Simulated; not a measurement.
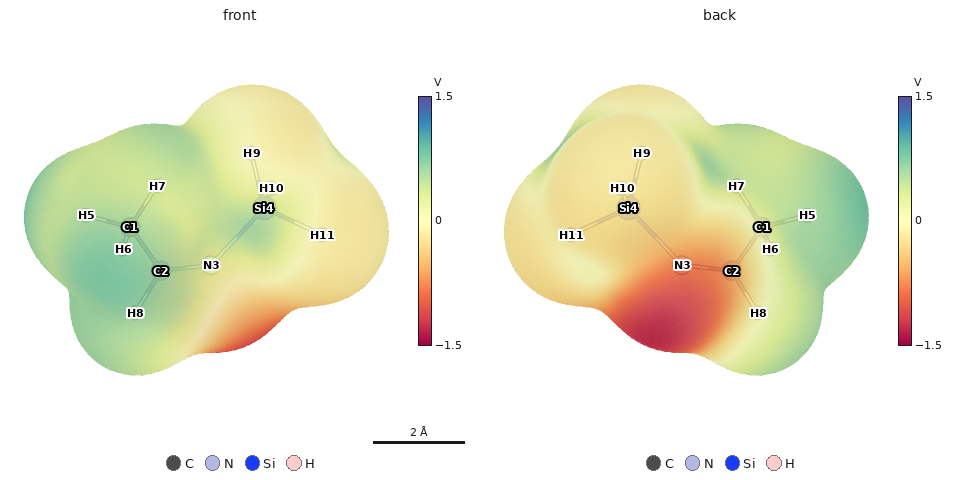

Figure. C2H7NSi (SMILES CC=N[SiH3]). The electrostatic potential painted on the density surface at 0.001 e/bohr³, seen from the front and from behind; red is negative and blue positive.

Geometry: PBE0-D4/def2-TZVP.

The calculation used RKS PBE0-D4/def2-TZVPP.

The calculation's input:

```
crystal:
  periodic: [false, false, false]
  atoms:
    - {symbol: C, position_ang: [-0.801511, 1.355916, 0.164024]}
    - {symbol: C, position_ang: [-1.092584, -0.002382, -0.388702]}
    - {symbol: N, position_ang: [-0.334642, -1.004945, -0.450069]}
    - {symbol: Si, position_ang: [1.301095, -1.266389, 0.046656]}
    - {symbol: H, position_ang: [-0.951682, 2.109230, -0.615932]}
    - {symbol: H, position_ang: [-1.515234, 1.588892, 0.960650]}
    - {symbol: H, position_ang: [0.212735, 1.438076, 0.553604]}
    - {symbol: H, position_ang: [-2.113291, -0.110549, -0.788198]}
    - {symbol: H, position_ang: [2.009570, -0.112136, 0.680631]}
    - {symbol: H, position_ang: [2.064439, -1.665931, -1.161970]}
    - {symbol: H, position_ang: [1.286605, -2.386882, 1.020004]}
basis:
  gaussian: {orbitals: def2-TZVPP}
hamiltonian: {xc: pbe0, dispersion: d4}
output: {orbitals: {seedname: orbitals}}
```

Launched as:

```sh
dft run in.yaml --threads 2 --pin off --events-out ev --progress --plain --max-ram 4352MiB
```

> Which sites attract a positive test charge, and which a negative one?

A positive charge is drawn to the negative regions and a negative charge to the positive ones. The most negative region (about −1.3 V, or −30 kcal/mol for a unit charge) lies over N3, the most positive (about +0.8 V, or +18 kcal/mol for a unit charge) over H5 and H6. N3 is a likely acceptor of a hydrogen bond.

Time and hardware: the PBE0-D4/def2-TZVPP single point behind this (11 atoms in its input) took 3.1 s on 2 threads of Intel Xeon at 2.8 GHz. The host was shared, so the time is rough. The program was a development build.
